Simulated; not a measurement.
C$_{3}$H$_{2}$F (doublet)

```json
{"atom": "C", "x (Å)": "-0.4153", "y (Å)": "1.6750", "z (Å)": "-1.3388"}
{"atom": "C", "x (Å)": "-0.2773", "y (Å)": "0.7222", "z (Å)": "-0.6263"}
{"atom": "C", "x (Å)": "0.1679", "y (Å)": "-2.1852", "z (Å)": "1.5562"}
{"atom": "F", "x (Å)": "1.1385", "y (Å)": "-2.6445", "z (Å)": "2.2240"}
{"atom": "H", "x (Å)": "-0.5403", "y (Å)": "2.5213", "z (Å)": "-1.9726"}
{"atom": "H", "x (Å)": "-0.1501", "y (Å)": "-0.1262", "z (Å)": "0.0098"}
```

Geometry: PBE0-D4/def2-TZVP; at this geometry the atoms fall into two loosely joined parts.

These are results of UKS PBE0-D4/def2-TZVPP, not measurements.

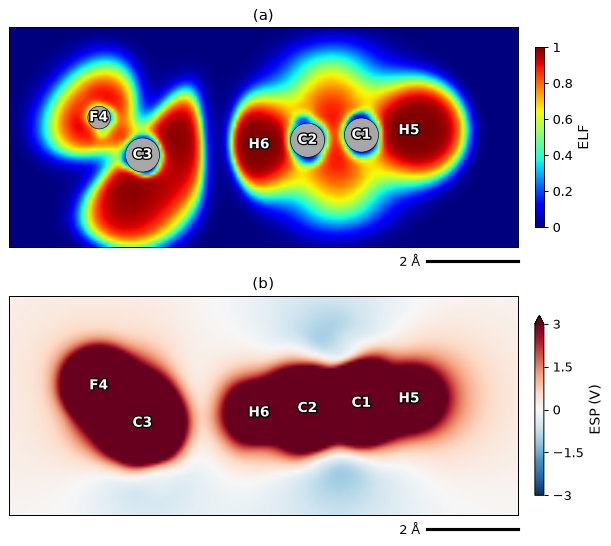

Figure 1. (a) ELF; (b) molecular electrostatic potential on the molecular plane. Grey discs cover the atomic cores in the ELF map.

Question: What do the fields say about this system?

Answer:
- The plane passes through C, F and H nuclei.
- C–C (1.20 Å): the ELF peaks at about 0.85 between the atoms: a multiple bond.
- C–F (1.26 Å): the ELF peaks at about 0.85 between the atoms (a shared but strongly polarised pair).
- C–H (1.06 Å): the ELF climbs to about 1 towards the hydrogen, as it does in any bond to H (an ordinary covalent bond to hydrogen).
- The ELF also peaks beside C3 and F4, away from the bonds: non-bonding electrons, paired or unpaired.
- In this plane, outside the dense part of the molecule, the potential is most negative (−1.1 V) near C2.

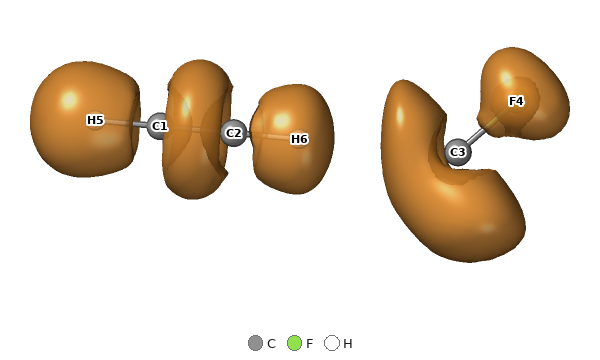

Figure 2. Isosurface of the electron localisation function at 0.75 (orange), seen across its widest extent. Only the valence region is drawn (cores and ρ < 0.01 e/Å³ removed).

Question: Describe the localisation domains.

Answer: The ELF exceeds this value in one region between bonded C–C atoms (shared pairs), two regions around hydrogen nuclei, one region on F in which the atom's valence shell and bonds are merged and one lobe on C, pointing away from the bonds (non-bonding electrons).

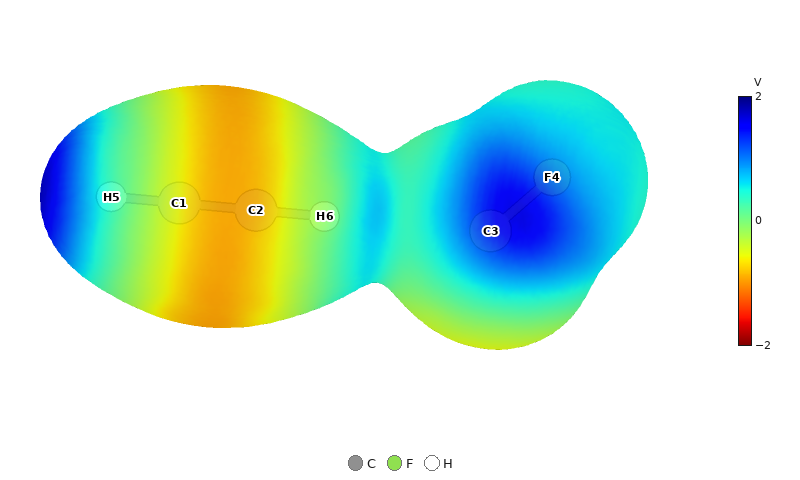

Figure 3. The electrostatic potential painted on the density surface at 0.002 e/bohr³, seen across its widest extent; red is negative and blue positive.

Question: Which sites attract a positive test charge, and which a negative one?

Answer: A positive charge is drawn to the negative regions and a negative charge to the positive ones. The most negative region (about −0.9 V) lies over C1 and C2, the most positive (about +1.7 V) over H5.

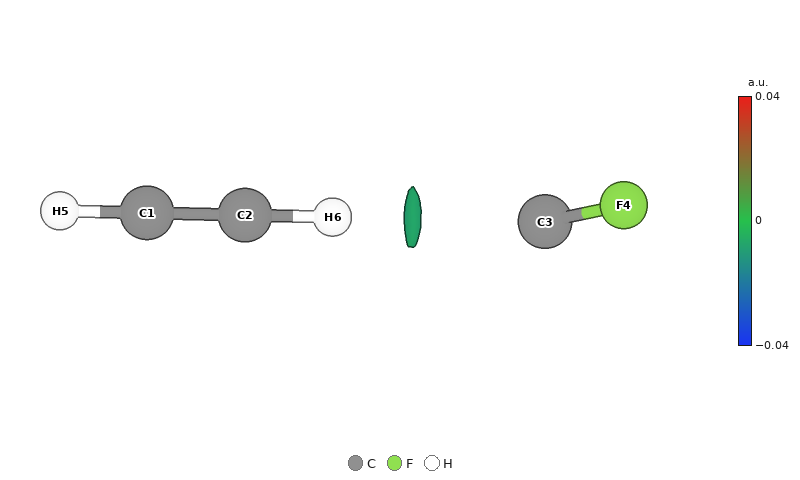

Figure 4. Non-covalent interaction (NCI) plot: the surface where the reduced density gradient is 0.6, for densities under 0.05 a.u., coloured by sign(λ₂)ρ; seen from one side.

Question: Identify the weak interactions.

Answer: Between H6 on one side and C3 on the other: a weakly attractive contact (blue-green).

The PBE0-D4/def2-TZVPP run behind this (6 atoms in its input) needed 7.5 s of wall time on 2 threads of Arm Neoverse V1. Launch command: `dft run in.yaml --threads 2 --pin off --events-out ev --progress --plain --max-ram 4352MiB`. The host was shared, so the time is rough. The program was a development build.
